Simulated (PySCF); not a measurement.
**C$_{8}$H$_{7}$Al: density, localisation and related maps**

The calculation's input:

```
{"job": {"kind": "uv", "xc": "PBE0", "basis": "def2-SVPD", "nstates": 8, "ntriplets": 3}, "charge": 0, "multiplicity": 1}
C     -4.304612     0.923960     1.018544
C     -3.888569     0.221036     0.145028
C     -3.336226    -0.611324    -0.909730
C     -1.950905    -0.241323    -1.160707
C     -0.795847     0.082364    -1.359845
Al     1.055244     0.604415    -1.628851
C      2.459879     0.556724    -0.295239
C      3.304951     0.533313     0.579857
C      4.310158     0.501597     1.620530
H     -4.687272     1.531023     1.782924
H     -3.923524    -0.480465    -1.826140
H     -3.387098    -1.664488    -0.608742
H      1.428967     1.108096    -3.040529
H      4.657542    -0.520614     1.773799
H      5.160514     1.125072     1.342799
H      3.889198     0.874526     2.554892
```

Command:

```sh
OMP_NUM_THREADS=1 python probes_run.py task.json out
```

Geometry: GFN2-xTB.

The calculation used PBE0/def2-SVPD, SCF density, gas phase in PySCF.

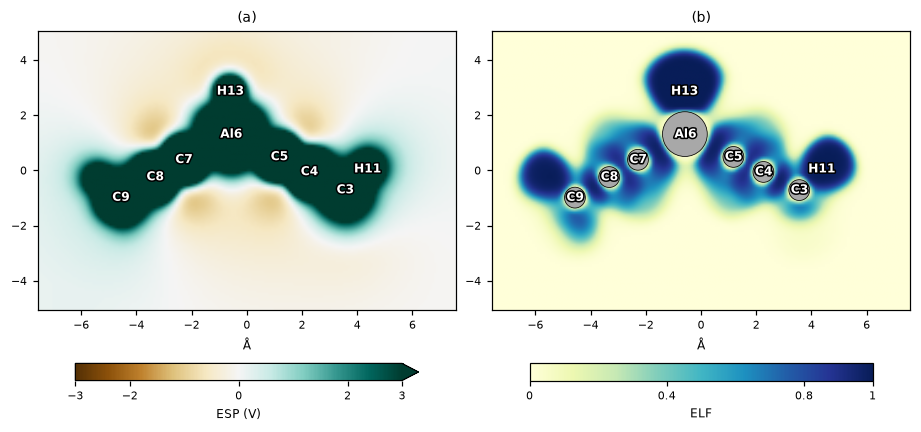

Figure 1. (a) molecular electrostatic potential; (b) electron localisation function on the plane of atoms C5, Al6 and H13. Grey discs cover the atomic cores in the ELF map.

Interpret the plot.

The section cuts through C, Al and H sites.
C–C (1.22 Å): the ELF peaks at about 0.90 between the atoms; a multiple bond.
C–Al (1.94 Å): the ELF peaks at about 0.95 between the atoms, as expected for a polar covalent bond.
Al–H (1.54 Å): the ELF climbs to about 1 towards the hydrogen.
In this plane, outside the dense part of the molecule, the potential is most negative (−1.1 V) near C7.

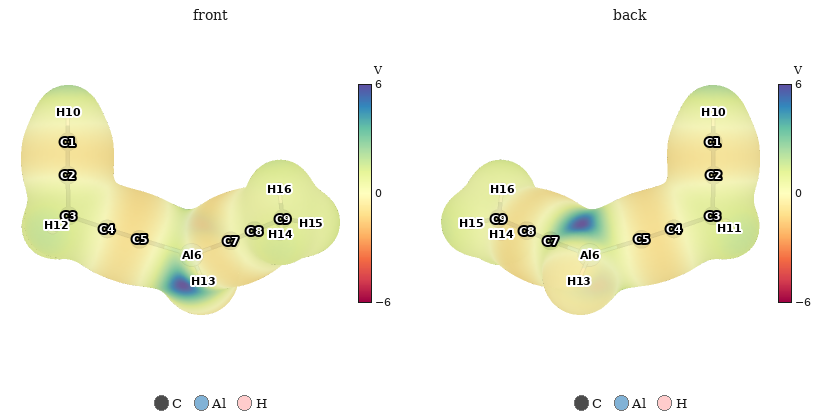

Figure 2. The electrostatic potential painted on the density surface at 0.004 e/bohr³, seen from the front and from behind; the colour scale runs from red (negative) to blue (positive).

Where is the surface potential most negative and most positive?

The most negative region (about −1.1 V, or −25 kcal/mol for a unit charge) lies over C4, C5, C7 and C8, the most positive (about +5.5 V, or +127 kcal/mol for a unit charge) over Al6.

How polar is the molecule by this calculation?

Its dipole moment is 1.57 D.

The TDDFT PBE0/def2-SVPD run behind this (16 atoms in its input) took 42 s on one thread of Intel Xeon 6975P-C, with a peak memory of 0.97 GiB. The host was shared with other jobs.
